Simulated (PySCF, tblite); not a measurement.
# C₇H₇FO: deprotonation, NMR shifts, electronic excitations

What do calculations give for the deprotonation, NMR shifts, electronic excitations of C₇H₇FO (`COc1ccc(F)cc1`)?

Computed with tblite 0.8.0 and PySCF 2.14.0 and routines of our own; the level stands in each step. Atoms count from 0.

## Step 1: The system as given

16 atoms, charge 0, multiplicity 1; geometry from: start built from the parent or by distance geometry.

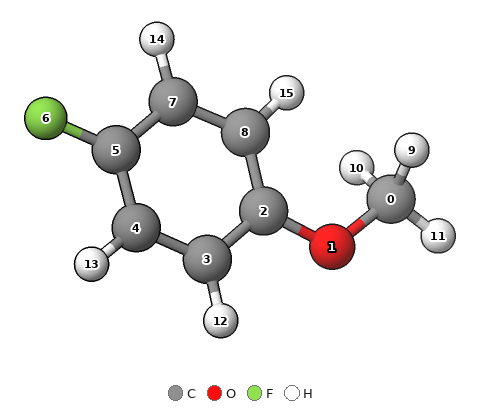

The starting geometry (carbon grey, oxygen red, fluorine green, hydrogen white).

## Step 2: Optimising the geometry with GFN2-xTB

Job settings and geometry (Å):

```
{"job": {"kind": "relax", "xc": "GFN2-xTB", "basis": "xTB"}, "charge": 0, "multiplicity": 1}
C      2.731900     0.146500     0.103900
O      1.717600    -0.669000    -0.500000
C      0.415000    -0.363400    -0.244400
C     -0.548500    -1.175100    -0.857000
C     -1.894000    -0.939600    -0.643700
C     -2.332300     0.137800     0.097500
F     -3.646200     0.406700     0.281900
C     -1.344100     0.969000     0.690700
C      0.005900     0.715500     0.514500
H      2.665600     0.088100     1.228200
H      2.413500     1.201500    -0.145000
H      3.710000    -0.092800    -0.300600
H     -0.256100    -2.048800    -1.429700
H     -2.664800    -1.563800    -1.105900
H     -1.700600     1.826000     1.287400
H      0.711900     1.379300     0.999400
```

Launch:

```
> OMP_NUM_THREADS=1 python redox_run.py task.json out
```

One launch serves the whole session: the jobs run in the order shown.

What it wrote:

```text
step      E/eV     max force
  0    -743.77363    2.199
  1    -743.91425    0.874
  2    -743.95461    0.717
  3    -743.98309    0.439
  4    -743.99520    0.257
  5    -744.00071    0.233
  6    -744.00407    0.193
  7    -744.00736    0.150
  8    -744.01029    0.133
  9    -744.01232    0.101
 10    -744.01394    0.107
 11    -744.01560    0.121
 12    -744.01749    0.133
 13    -744.01922    0.120
 14    -744.02063    0.104
 15    -744.02200    0.104
 16    -744.02350    0.107
 17    -744.02485    0.098
 18    -744.02576    0.052
 19    -744.02625    0.038
 20    -744.02653    0.045
 21    -744.02671    0.039
 22    -744.02683    0.029
 23    -744.02692    0.026
 24    -744.02700    0.031
 25    -744.02711    0.037
 26    -744.02722    0.034
 27    -744.02732    0.029
 28    -744.02743    0.031
 29    -744.02758    0.036
 30    -744.02775    0.033
 31    -744.02793    0.037
 32    -744.02810    0.032
 33    -744.02824    0.030
 34    -744.02838    0.035
 35    -744.02851    0.032
 36    -744.02862    0.024
 37    -744.02872    0.021
 38    -744.02881    0.022
 39    -744.02887    0.021
 40    -744.02893    0.017
 41    -744.02897    0.018
 42    -744.02901    0.016
 43    -744.02904    0.013
 44    -744.02906    0.011
 45    -744.02909    0.012
 46    -744.02910    0.011
 47    -744.02912    0.010
```

Relaxation path: (not every step is listed)

```csv
step,energy from step 0 (eV),largest force (eV/Å)
0,0.0000,2.1988
1,-0.1406,0.8744
2,-0.1810,0.7175
3,-0.2095,0.4388
4,-0.2216,0.2574
5,-0.2271,0.2335
6,-0.2304,0.1934
7,-0.2337,0.1504
8,-0.2367,0.1327
11,-0.2420,0.1206
14,-0.2470,0.1037
17,-0.2512,0.0979
20,-0.2529,0.0453
23,-0.2533,0.0264
26,-0.2536,0.0339
29,-0.2539,0.0361
32,-0.2545,0.0322
35,-0.2549,0.0318
38,-0.2552,0.0221
41,-0.2553,0.0181
42,-0.2554,0.0162
43,-0.2554,0.0133
44,-0.2554,0.0112
45,-0.2555,0.0124
46,-0.2555,0.0110
47,-0.2555,0.0096
```

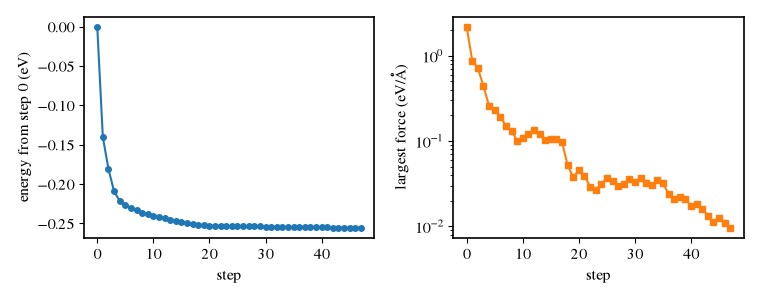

Energy and force, step by step.

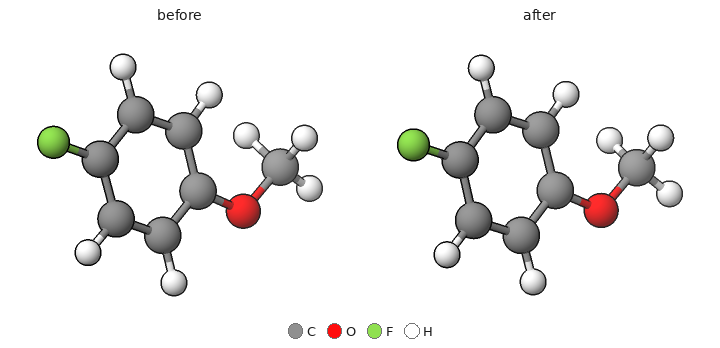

The geometry before (left) and after (right).

Distances of close pairs at the start and the end, largest changes first:

```csv
bond,before (Å),after (Å),change (Å)
C5–C7,1.421,1.380,-0.041
C0–H10,1.130,1.095,-0.035
C0–H9,1.128,1.095,-0.033
C0–O1,1.435,1.407,-0.027
C7–H14,1.103,1.079,-0.025
C4–H13,1.094,1.078,-0.016
C2–C8,1.381,1.391,+0.010
C3–H12,1.085,1.078,-0.007
```

The next job starts from the end point, and lists it.

## Step 3: Vibrational analysis with GFN2-xTB

Job settings and geometry (Å):

```
{"job": {"kind": "ir", "xc": "GFN2-xTB", "basis": "xTB"}, "charge": 0, "multiplicity": 1}
C      2.699326     0.166114     0.087866
O      1.694070    -0.643837    -0.472488
C      0.392649    -0.328097    -0.235006
C     -0.551992    -1.162515    -0.838206
C     -1.901077    -0.938147    -0.668013
C     -2.306815     0.130162     0.114084
F     -3.628903     0.356260     0.287851
C     -1.394337     0.969429     0.719353
C     -0.039274     0.740609     0.544006
H      2.662538     0.154717     1.181775
H      2.628784     1.198431    -0.269142
H      3.641795    -0.265811    -0.244268
H     -0.198283    -1.984365    -1.439320
H     -2.637145    -1.574765    -1.132572
H     -1.740338     1.795515     1.320349
H      0.663804     1.404188     1.020908
```

What it wrote:

```text
mode    cm-1     km/mol
  1      83.5      0.81
  2     155.7      9.98
  3     223.2      1.87
  4     234.3      1.03
  5     359.5      4.58
  6     366.2      0.04
  7     386.7      0.00
  8     398.1      2.84
  9     490.7      0.07
 10     500.3      0.57
 11     610.7      0.59
 12     660.3      0.02
 13     720.4     73.14
 14     804.6     68.41
 15     857.0      2.36
 16     858.8      2.42
 17     893.9      0.58
 18     913.6      0.05
 19    1006.9     16.72
 20    1062.5     34.69
 21    1114.8      2.41
 22    1121.6      2.08
 23    1152.2      8.40
 24    1172.3     23.26
 25    1192.7    278.58
 26    1257.4     10.47
 27    1277.4     20.67
 28    1336.5     16.55
 29    1401.1      0.97
 30    1418.5     10.64
 31    1471.1      6.35
 32    1477.9    269.07
 33    1484.6     44.51
 34    1586.6     14.17
 35    1609.9      7.89
 36    2934.6     40.36
 37    2947.6     31.84
 38    3030.4     14.27
 39    3104.1      6.51
 40    3107.6     11.42
 41    3114.8     26.22
 42    3118.4      8.59
ZPE 317.124  H(298)-E 340.577  G(298)-E 232.170 kJ/mol  S 363.60 J/(mol K)
```

The strongest bands and the atoms that carry them (share of the mass-weighted mode):

| cm⁻¹ | km/mol | atoms |
| --- | --- | --- |
| 720 | 73.1 | O1 23 %, F6 22 %, C7 13 %, C8 11 % |
| 805 | 68.4 | H15 29 %, H14 15 %, H12 11 % |
| 1062 | 34.7 | O1 35 %, C0 34 % |
| 1193 | 278.6 | H12 22 %, C5 20 %, H15 18 %, C2 12 % |
| 1478 | 269.1 | C2 13 %, H9 12 %, C5 12 %, H10 11 % |
| 1485 | 44.5 | H9 31 %, H10 30 % |
| 2935 | 40.4 | H9 46 %, H10 45 % |
| 2948 | 31.8 | H10 49 %, H9 47 % |

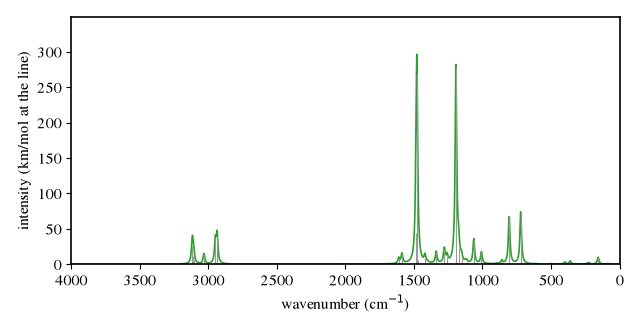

The infrared spectrum from these modes, unscaled. Lines are broadened to a width of 14 cm⁻¹ (Lorentzian).

## Step 4: Geometry optimisation at PBE0-D3(BJ)/ma-def2-SVP

Settings changed since step 3:

```diff
@@ -1,2 +1,2 @@
-{"job": {"kind": "ir", "xc": "GFN2-xTB", "basis": "xTB"}, "charge": 0, "multiplicity": 1}
+{"job": {"xc": "PBE0", "basis": "ma-def2-SVP", "d3": "d3bj", "grid": 1, "kind": "geom"}, "charge": 0, "multiplicity": 1}
 C      2.699326     0.166114     0.087866
```

What it wrote:

```text
step   0  E = -445.21221491  max force = 0.013057
step   1  E = -445.21340824  max force = 0.001371
step   2  E = -445.21342570  max force = 0.000182
step   3  E = -445.21342842  max force = 0.000286
optimisation converged
```

It took 68 s on 1 thread of Arm Neoverse V1, shared host; peak memory 0.81 GiB.

Relaxation path:

```
step  energy from step 0 (eV)  largest force component (eV/Å)
   0                   0.0000                          0.6714
   1                  -0.0325                          0.0705
   2                  -0.0329                          0.0094
   3                  -0.0330                          0.0147
```

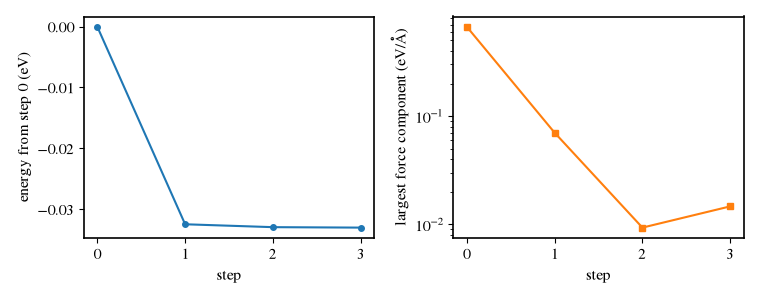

Energy and largest force along the relaxation.

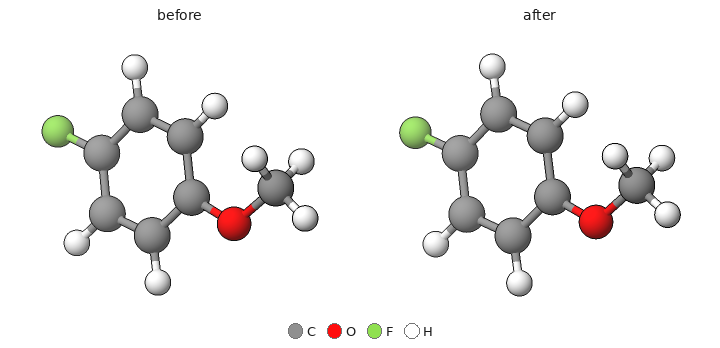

Before and after, at one scale.

Close pairs (by a distance rule), those that changed most:

```csv
bond,before (Å),after (Å),change (Å)
C3–H12,1.078,1.091,+0.013
C4–H13,1.078,1.091,+0.013
C7–H14,1.079,1.091,+0.013
C7–C8,1.385,1.398,+0.012
C8–H15,1.078,1.090,+0.012
C5–F6,1.352,1.341,-0.011
C3–C4,1.378,1.388,+0.010
C0–H10,1.095,1.104,+0.010
```

The end geometry stands in the next job.

```
                         at the end point                value
  point group (found at 0.08 Å tolerance)                   Cs
rotational constants (GHz, main isotopes)  4.914, 0.973, 0.816
                        dipole moment (D)                 2.53
```

## Step 5: Single point (C7H7FO): wB97X-D3(BJ)/ma-def2-SVP

Geometry: PBE0-D3(BJ)/ma-def2-SVP.

Job settings and geometry (Å):

```
{"job": {"kind": "sp", "xc": "wB97X", "basis": "ma-def2-SVP", "d3": "d3bj", "grid": 2}, "charge": 0, "multiplicity": 1}
C      2.689719     0.222891     0.079174
O      1.707675    -0.594581    -0.494941
C      0.406237    -0.320691    -0.252969
C     -0.527927    -1.176828    -0.853205
C     -1.888860    -0.978970    -0.663715
C     -2.315306     0.081035     0.130934
F     -3.630203     0.270615     0.316370
C     -1.411394     0.940218     0.732775
C     -0.041538     0.740117     0.541215
H      2.641897     0.204216     1.182103
H      2.603643     1.267963    -0.266537
H      3.658455    -0.179272    -0.241640
H     -0.160743    -1.998950    -1.469639
H     -2.625765    -1.638329    -1.125168
H     -1.776014     1.763297     1.349541
H      0.662699     1.421154     1.018825
```

What it wrote:

```text
coarse grid: 14120 points
cycle   1  E = -445.6916413734  dE =  1.943e+00  |g| = 6.360e-01  |ddm| = 9.613e+00
cycle   2  E = -445.7137452392  dE = -2.210e-02  |g| = 6.151e-01  |ddm| = 3.792e+00
cycle   3  E = -445.7768535793  dE = -6.311e-02  |g| = 7.249e-02  |ddm| = 2.235e+00
cycle   4  E = -445.7778762178  dE = -1.023e-03  |g| = 2.781e-02  |ddm| = 2.177e-01
cycle   5  E = -445.7780624037  dE = -1.862e-04  |g| = 7.777e-03  |ddm| = 1.078e-01
cycle   6  E = -445.7780781443  dE = -1.574e-05  |g| = 1.563e-03  |ddm| = 2.616e-02
cycle   7  E = -445.7780789843  dE = -8.399e-07  |g| = 7.160e-04  |ddm| = 8.120e-03
final grid: 138872 points
cycle   8  E = -445.8458011988  dE = -2.861e-05  |g| = 5.801e-03  |ddm| = 1.529e-01
cycle   9  E = -445.8458005542  dE =  6.446e-07  |g| = 6.418e-03  |ddm| = 3.234e-02
cycle  10  E = -445.8458076400  dE = -7.086e-06  |g| = 3.042e-04  |ddm| = 1.394e-02
cycle  11  E = -445.8458076695  dE = -2.945e-08  |g| = 1.818e-04  |ddm| = 1.712e-03
cycle  12  E = -445.8458076795  dE = -1.003e-08  |g| = 4.908e-05  |ddm| = 5.163e-04
cycle  13  E = -445.8458076809  dE = -1.424e-09  |g| = 2.628e-05  |ddm| = 1.649e-04
converged SCF energy = -445.8458076809
```

It took 22 s on 1 thread of Arm Neoverse V1, shared host; peak memory 0.98 GiB.

Orbitals, density, ELF and potential are computed afterwards from the orbital file.

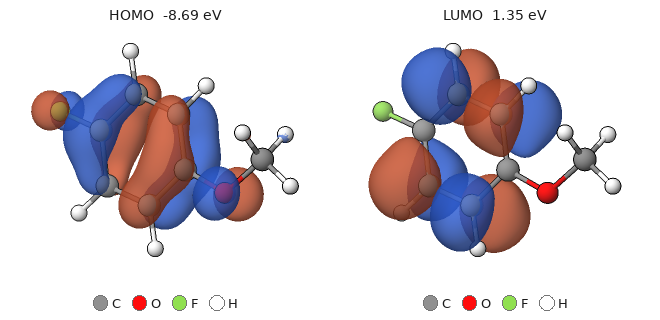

Frontier orbitals at wB97X/ma-def2-SVP; each surface holds 70 % of the orbital's density, blue and red mark the sign.

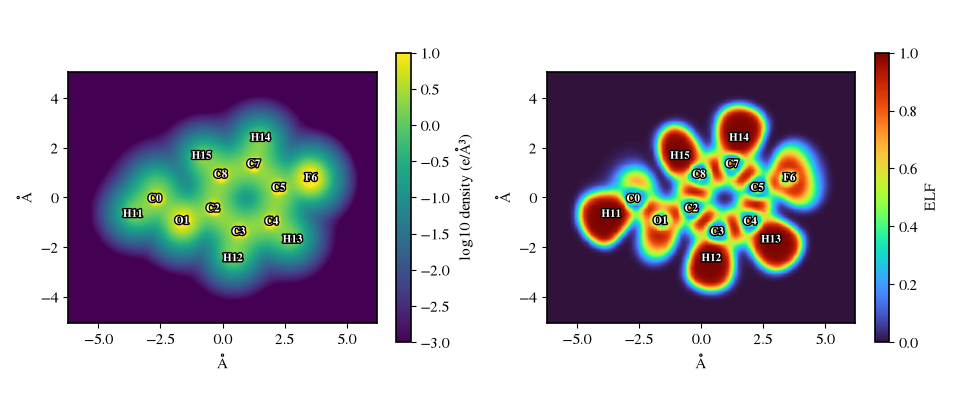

Density (left) and ELF (right) in a plane through or near 14 of the atoms.

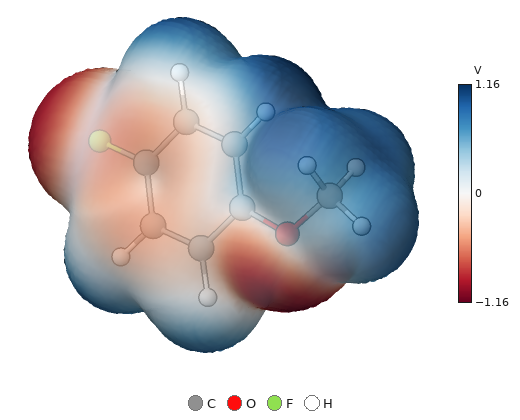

Electrostatic potential on the surface of density 0.002 e/bohr³; red is low, blue high. It runs from -1.05 V near O1 to 1.16 V near H15.

## Step 6: Geometry optimisation with GFN2-xTB

This step treats C₇H₆FO−, `[CH2-]Oc1ccc(F)cc1`.

Job settings and geometry (Å):

```
{"job": {"kind": "relax", "xc": "GFN2-xTB", "basis": "xTB"}, "charge": -1, "multiplicity": 1}
C      2.706000     0.216800     0.073900
O      1.696900    -0.585900    -0.518000
C      0.423700    -0.328300    -0.249800
C     -0.530400    -1.162200    -0.873800
C     -1.892100    -0.982800    -0.652400
C     -2.326300     0.079300     0.122200
F     -3.629800     0.276400     0.305400
C     -1.399900     0.949200     0.737800
C     -0.032500     0.733300     0.540000
H      2.594300     1.265300    -0.261200
H      3.651500    -0.183200    -0.248500
H     -0.169200    -2.005700    -1.469800
H     -2.636900    -1.636000    -1.108600
H     -1.768600     1.761400     1.340700
H      0.655200     1.438100     1.019300
```

What it wrote:

```text
step      E/eV     max force
  0    -733.53173    2.325
  1    -733.65322    0.894
  2    -733.67485    0.411
  3    -733.68357    0.285
  4    -733.69524    0.246
  5    -733.69981    0.158
  6    -733.70269    0.124
  7    -733.70447    0.127
  8    -733.70613    0.146
  9    -733.70763    0.133
 10    -733.70883    0.094
 11    -733.70976    0.088
 12    -733.71072    0.125
 13    -733.71199    0.161
 14    -733.71381    0.175
 15    -733.71635    0.152
 16    -733.71959    0.175
 17    -733.72299    0.184
 18    -733.72589    0.154
 19    -733.72824    0.128
 20    -733.73023    0.099
 21    -733.73189    0.084
 22    -733.73309    0.086
 23    -733.73387    0.090
 24    -733.73434    0.087
 25    -733.73509    0.069
 26    -733.73571    0.052
 27    -733.73601    0.050
 28    -733.73627    0.045
 29    -733.73646    0.036
 30    -733.73670    0.035
 31    -733.73693    0.032
 32    -733.73709    0.028
 33    -733.73718    0.026
 34    -733.73725    0.020
 35    -733.73732    0.024
 36    -733.73738    0.026
 37    -733.73742    0.021
 38    -733.73746    0.014
 39    -733.73750    0.014
 40    -733.73752    0.012
 41    -733.73754    0.011
 42    -733.73756    0.011
 43    -733.73758    0.015
 44    -733.73761    0.014
 45    -733.73764    0.013
 46    -733.73765    0.010
 47    -733.73766    0.010
 48    -733.73767    0.010
 49    -733.73769    0.012
 50    -733.73771    0.011
 51    -733.73773    0.010
 52    -733.73774    0.012
 53    -733.73776    0.014
 54    -733.73778    0.015
 55    -733.73781    0.014
 56    -733.73783    0.013
 57    -733.73785    0.009
```

Step by step: (not every step is listed)

| step | energy from step 0 (eV) | largest force (eV/Å) |
| --- | --- | --- |
| 0 | 0.0000 | 2.3247 |
| 1 | -0.1215 | 0.8939 |
| 2 | -0.1431 | 0.4110 |
| 3 | -0.1518 | 0.2848 |
| 4 | -0.1635 | 0.2461 |
| 5 | -0.1681 | 0.1584 |
| 6 | -0.1710 | 0.1242 |
| 7 | -0.1727 | 0.1275 |
| 8 | -0.1744 | 0.1463 |
| 12 | -0.1790 | 0.1249 |
| 16 | -0.1879 | 0.1746 |
| 20 | -0.1985 | 0.0994 |
| 24 | -0.2026 | 0.0873 |
| 28 | -0.2045 | 0.0455 |
| 32 | -0.2054 | 0.0282 |
| 36 | -0.2056 | 0.0265 |
| 40 | -0.2058 | 0.0124 |
| 44 | -0.2059 | 0.0136 |
| 48 | -0.2059 | 0.0102 |
| 52 | -0.2060 | 0.0120 |
| 53 | -0.2060 | 0.0136 |
| 54 | -0.2061 | 0.0152 |
| 55 | -0.2061 | 0.0142 |
| 56 | -0.2061 | 0.0133 |
| 57 | -0.2061 | 0.0092 |

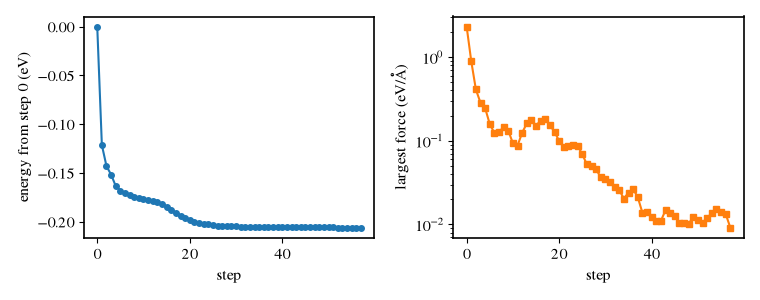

Energy and largest force along the relaxation.

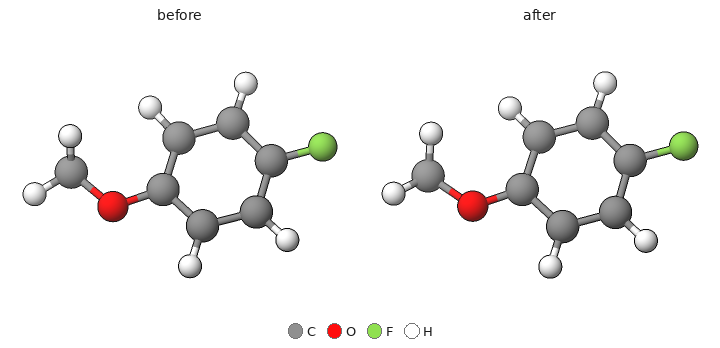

Before and after, at one scale.

Distances of close pairs at the start and the end, largest changes first:

```csv
bond,before (Å),after (Å),change (Å)
C5–F6,1.331,1.387,+0.056
C0–H10,1.076,1.106,+0.030
C7–C8,1.398,1.373,-0.026
C5–C7,1.412,1.387,-0.025
C2–C8,1.400,1.425,+0.025
C3–C4,1.391,1.369,-0.022
O1–C2,1.326,1.306,-0.020
C8–H14,1.095,1.078,-0.017
```

The end geometry stands in the next job.

## Step 7: Harmonic vibrations with GFN2-xTB

Job settings and geometry (Å):

```
{"job": {"kind": "ir", "xc": "GFN2-xTB", "basis": "xTB"}, "charge": -1, "multiplicity": 1}
C      2.786738     0.118486     0.097330
O      1.687674    -0.575891    -0.509430
C      0.431407    -0.323026    -0.255170
C     -0.537835    -1.199331    -0.821191
C     -1.880691    -0.992903    -0.650868
C     -2.311361     0.096941     0.101564
F     -3.671680     0.307408     0.273287
C     -1.405410     0.965577     0.691579
C     -0.057749     0.764887     0.524063
H      2.593780     1.207679     0.119871
H      3.621442    -0.053488    -0.607365
H     -0.179439    -2.038809    -1.401601
H     -2.610131    -1.660781    -1.090084
H     -1.773701     1.792400     1.285792
H      0.648806     1.426499     0.999418
```

What it wrote:

```text
mode    cm-1     km/mol
  1      95.7     11.07
  2     159.0     11.87
  3     217.6      1.26
  4     275.0      0.98
  5     308.1      0.40
  6     352.5      4.50
  7     386.4      0.47
  8     387.6      1.15
  9     420.2      0.30
 10     500.4      5.46
 11     597.2      0.67
 12     602.8     15.05
 13     694.3    241.28
 14     737.2     38.35
 15     810.3      2.10
 16     825.1    170.05
 17     856.3    602.76
 18     870.0      2.70
 19     882.3      1.88
 20     976.7     22.95
 21    1063.8     40.19
 22    1113.9      0.27
 23    1158.0     34.33
 24    1186.6     97.13
 25    1196.9      4.91
 26    1252.0     14.86
 27    1324.2      9.76
 28    1361.1      6.14
 29    1429.8     35.55
 30    1462.6     33.90
 31    1476.7     53.41
 32    1495.0    168.84
 33    1630.6    165.55
 34    2746.2    336.40
 35    2775.6    772.75
 36    3041.6     71.41
 37    3045.5     84.70
 38    3062.1    115.67
 39    3100.3     36.62
ZPE 274.406  H(298)-E 298.372  G(298)-E 189.313 kJ/mol  S 365.79 J/(mol K)
```

Which atoms move in the most intense modes:

| cm⁻¹ | km/mol | atoms |
| --- | --- | --- |
| 694 | 241.3 | F6 27 %, O1 17 %, C7 13 %, C8 12 % |
| 825 | 170.1 | C8 19 %, C7 16 %, C4 15 %, C3 14 % |
| 856 | 602.8 | C0 40 %, O1 24 %, H10 11 % |
| 1495 | 168.8 | H9 45 %, H10 41 % |
| 1631 | 165.6 | C4 23 %, C3 20 %, C8 19 %, C7 15 % |
| 2746 | 336.4 | H9 91 % |
| 2776 | 772.8 | H10 92 % |
| 3062 | 115.7 | H11 64 %, H12 27 % |

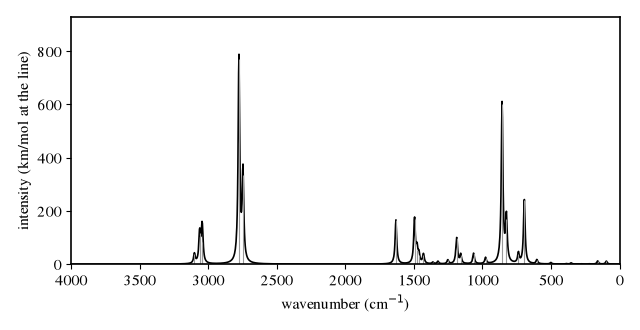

The infrared spectrum from these modes, unscaled. Lines are broadened to a width of 14 cm⁻¹ (Lorentzian).

(Continued in part 2 of 4.)
